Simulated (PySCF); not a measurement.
EPR calculation of C4H11Ge

System: C4H11Ge, multiplicity 2.
Method: UKS B3LYP, def2-TZVP-core on Ge, pcH-1 on C H, non-relativistic, mean-field spin-orbit, GIAO (PySCF 2.14.0).

It belongs to a series of runs on one base structure; here: H removed from sp3 C.

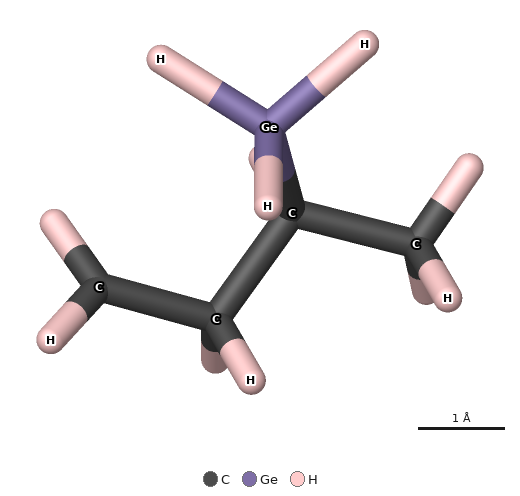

Figure 1. The input geometry (stick view, seen at a tilt). Sticks mark near contacts. Bond lengths as drawn: C–C 1.47 to 1.54 Å, C–Ge 1.99 Å, C–H 1.07 to 1.10 Å and Ge–H 1.50 Å.

## Input
```
{"job": {"kind": "epr", "basis": "pcH-1"}, "charge": 0, "multiplicity": 2}
C     -1.752659     1.089296     0.032838
C     -1.220985    -0.282690     0.047027
C      0.220773    -0.295961    -0.485414
C      0.867878    -1.661380    -0.310151
Ge     1.218392     1.150974     0.452761
H     -1.755377     1.637664    -0.892166
H     -2.363312     1.455063     0.836232
H     -1.234256    -0.680624     1.064652
H     -1.832689    -0.953301    -0.576952
H      0.193267    -0.051940    -1.551759
H      1.884360    -1.653217    -0.701250
H      0.302386    -2.430800    -0.835648
H      0.911736    -1.930653     0.744451
H      2.701921     0.943059     0.326735
H      0.916345     1.154774     1.917529
H      0.934621     2.518680    -0.080295
```

The first line tells a small driver script what to run in PySCF; the rest is the geometry in Å.

Hardware: 1 CPU thread, shared host.

Launched with:
```bash
OMP_NUM_THREADS=1 python <driver script> task.json out
```

## The program's output
```
UKS, coarse grid
  cycle   1  E = -2235.95653796  |g| = 1.33e+00
  cycle   2  E = -2235.90540418  |g| = 8.89e-01
  cycle   3  E = -2236.01970020  |g| = 3.68e-01
  cycle   4  E = -2236.05163120  |g| = 5.87e-02
  cycle   5  E = -2236.05329418  |g| = 1.39e-02
  cycle   6  E = -2236.05337312  |g| = 2.50e-03
  cycle   7  E = -2236.05337746  |g| = 1.21e-03
  cycle   8  E = -2236.05337731  |g| = 3.54e-04
UKS, final grid
  cycle   1  E = -2236.05335246  |g| = 3.68e-04
  cycle   2  E = -2236.05335245  |g| = 4.61e-04
  cycle   3  E = -2236.05335252  |g| = 5.22e-05
  cycle   4  E = -2236.05335252  |g| = 2.51e-05
E = -2236.05335252 Eh   <S^2> = 0.7535 (exact 0.7500)
g shifts (ppm)      1          2          3
  rmc          -140       -140       -140
  gc             12         37         32
  oz_so        -447        681        954
  total        -575        578        846
hyperfine (MHz)  atom isotope    a_iso     a_fc   dipolar eigenvalues
    0   13C     110.86     110.95    -79.95    -79.24    159.19
    1   13C     -29.61     -29.62     -2.56     -0.06      2.62
    2   13C      55.27      55.28     -4.02     -3.93      7.96
    3   13C       0.89       0.89     -1.10     -0.95      2.05
    4  73Ge       0.53       0.57     -0.21      0.01      0.20
    5    1H     -56.62     -56.63    -38.11     -0.97     39.08
    6    1H     -58.43     -58.44    -38.61     -0.39     39.00
    7    1H       8.87       8.87     -5.27     -4.08      9.35
    8    1H     127.37     127.37     -5.63     -2.77      8.40
    9    1H      -3.23      -3.23     -3.69     -2.66      6.35
   10    1H       1.62       1.62     -1.29     -0.49      1.78
   11    1H       0.43       0.43     -1.67     -0.50      2.17
   12    1H       1.00       1.00     -1.35     -1.11      2.45
   13    1H      13.21      13.22     -1.05     -0.79      1.83
   14    1H       3.61       3.61     -2.57     -2.28      4.85
   15    1H      21.77      21.77     -3.41     -2.60      6.01
```

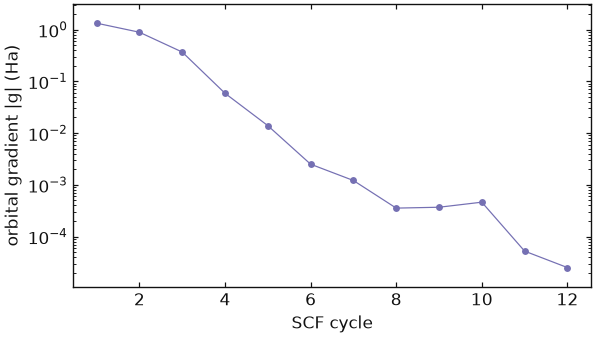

Figure 2. Convergence of the self-consistent field: orbital gradient |g| against the SCF cycle. All cycles printed in the log are drawn one after another.

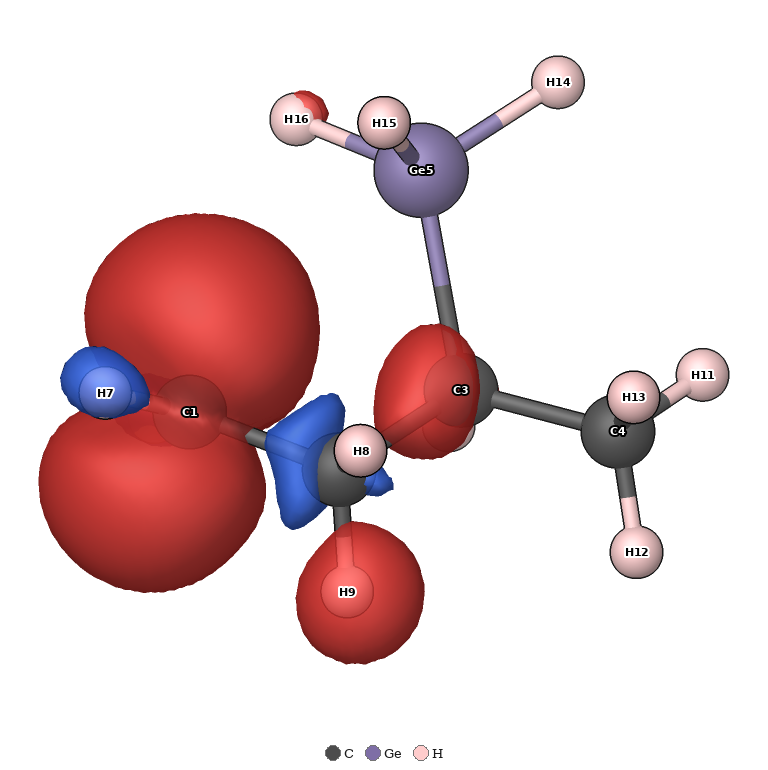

Figure 3. Isosurfaces of the spin density (α minus β) at +0.015 (red) and −0.015 e/Å³ (blue), seen at a tilt. The unpaired spin (1 electron) lies mostly on C1 (about 0.7), in electrons by Hirshfeld's partition.

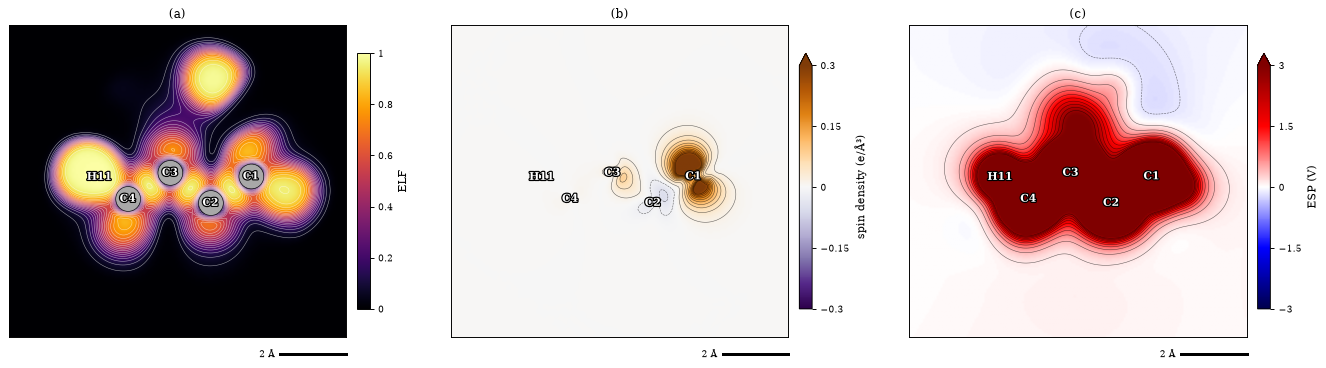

Figure 4. (a) ELF; (b) spin density; (c) electrostatic potential on the plane of atoms C1, C2 and C3. Grey discs, where drawn, cover atomic cores. The section cuts through C and H sites. C–C (1.47 Å): the ELF peaks at about 0.95 between the atoms (localised, shared-pair bonding). C–C (1.52 Å): the ELF peaks at about 0.95 between the atoms, which marks a covalent bond. The unpaired spin (1 electron) lies mostly on C1 (about 0.7), in electrons by Hirshfeld's partition. The potential has no marked negative region in this plane.

## Summary

```tsv
quantity	value
outcome	converged
total energy	−2236.053353 hartree
⟨S²⟩	0.753
isotropic g	2.0026
wall time	3.4 min
peak memory	1.1 GiB
```

Hardware: one thread of Arm Neoverse N1. The machine was shared with other jobs.
